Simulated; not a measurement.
# BFH2O···H2S: what the fields show

The calculation's input:

```
crystal:
  periodic: [false, false, false]
  atoms:
    - { symbol: B, position_ang: [0.0, 0.0, 0.0] }
    - { symbol: O, position_ang: [0.0, 0.0, 1.76] }
    - { symbol: H, position_ang: [-0.9095, -0.2814, 2.0971] }
    - { symbol: F, position_ang: [1.1431, 0.0, -0.66] }
    - { symbol: H, position_ang: [-1.0305, 0.0, -0.595] }
    - { symbol: S, position_ang: [0.0982, 2.076, 0.6906] }
    - { symbol: H, position_ang: [0.6507, 2.1151, 1.9763] }
    - { symbol: H, position_ang: [0.0529, 1.1186, 1.6867] }
basis:
  gaussian: { orbitals: def2-SVP }
hamiltonian:
  xc: hf
relax:
  f_tol: 0.15
  max_steps: 25
  restrain:
    - { distance: [0, 5], at: 3.09, k: 30.0 }
    - { distance: [7, 1], at: 2.21, k: 30.0 }
    - { distance: [0, 1], at: 1.41, k: 30.0 }
    - { distance: [7, 5], at: 1.4, k: 30.0 }
output:
  orbitals: {}
```

Command:

```sh
dft run input.yaml --threads 2 --pin off --max-ram 3072MiB --backend cpu --events-out ev --progress --plain --runs-dir out
```

The fields are those of the run's last geometry, not of the input's.

Not at a stationary point (largest force 1.2 eV/Å).

The calculation used RHF/def2-SVP.

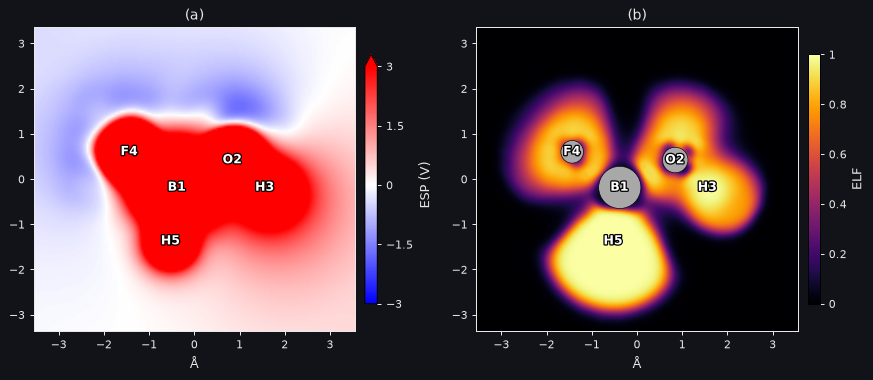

Figure 1. (a) molecular electrostatic potential; (b) electron localisation function on the plane of atoms F4, B1 and H5. Grey discs cover the atomic cores in the ELF map.

**Describe what can be read from this map.**

The plane passes through B, O, H and F nuclei.
B–F (1.31 Å): the ELF peaks at about 0.85 between the atoms: a shared but strongly polarised pair.
B–O (1.37 Å): the ELF peaks at about 0.90 between the atoms (a short, strongly polar bond).
O–H (0.94 Å): the ELF climbs to about 1 towards the hydrogen, as it does in any bond to H; an ordinary covalent bond to hydrogen.
B–H (1.20 Å): the ELF climbs to about 1 towards the hydrogen; an ordinary covalent bond to hydrogen.
The ELF also peaks beside F4 and O2, away from the bonds: lone-pair regions.
Outside the dense part of the complex the potential is most negative (−1.7 V) near O2.

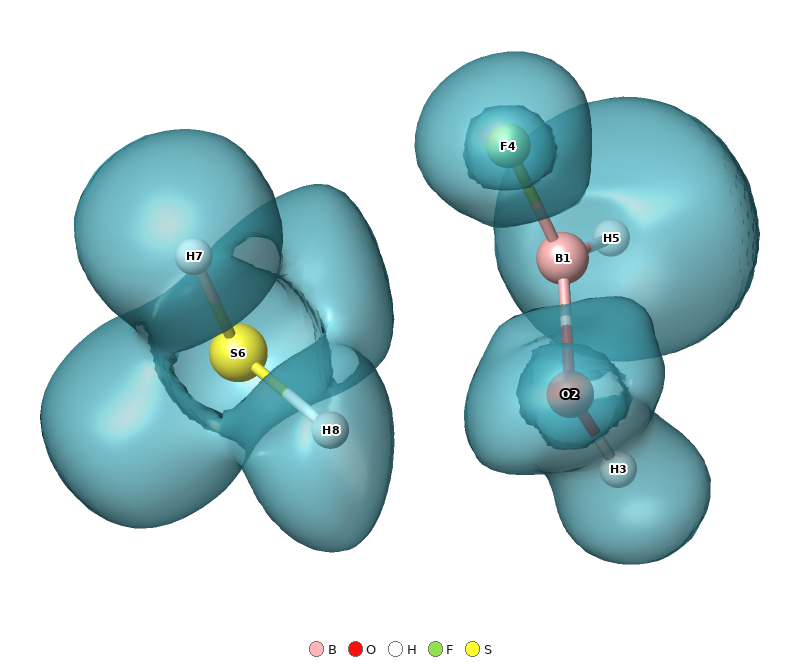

Figure 2. Isosurface of the electron localisation function at 0.75 (cyan), seen across its widest extent. Core shells and regions of very low density are left out.

**Identify the bonds, lone pairs and shells in this picture.**

The surface consists of one region around a hydrogen nucleus, one region on F in which the atom's valence shell and bonds are merged, one joined region spread over several atoms (H, O), in which their bonds and any lone pairs are merged and one joined region spread over several atoms (H, S), in which their bonds and any lone pairs are merged. Along the contacts the grid gives the following. B1···S6 (3.10 Å): the ELF peaks at about 0.85 in the valence shell of S, 0.9 Å from its nucleus, and is about 0.15 at the midpoint.

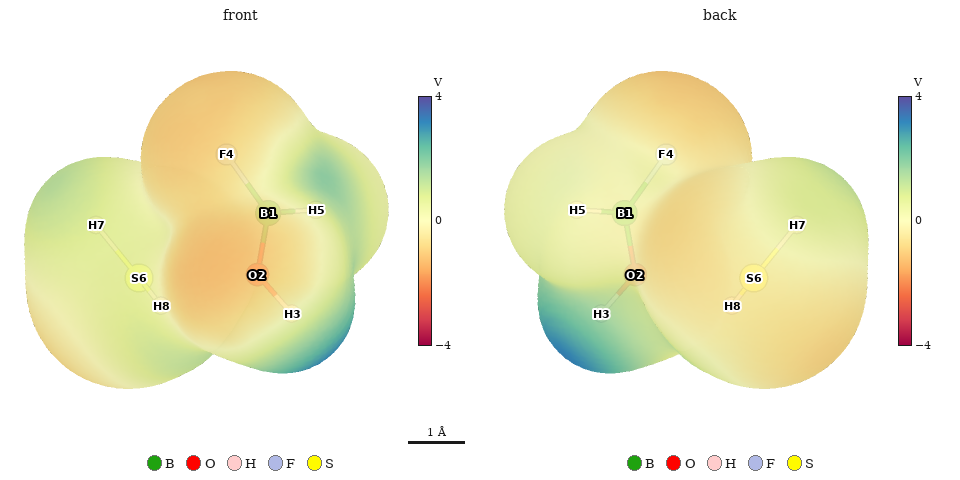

Figure 3. The molecular electrostatic potential painted on the density surface at 0.002 e/bohr³, seen from the front and from behind; the colour scale runs from red (negative) to blue (positive).

**Which sites attract a positive test charge, and which a negative one?**

A positive charge is drawn to the negative regions and a negative charge to the positive ones. The most negative region (about −1.3 V) lies over O2, the most positive (about +3.1 V) over H3. O2 is a likely acceptor of a hydrogen bond.

The run behind this (8 atoms in its input) took 9.5 s on 2 threads of Arm Neoverse V2, with a peak memory of 0.14 GiB. The host was shared, so the time is rough. The program was a development build.
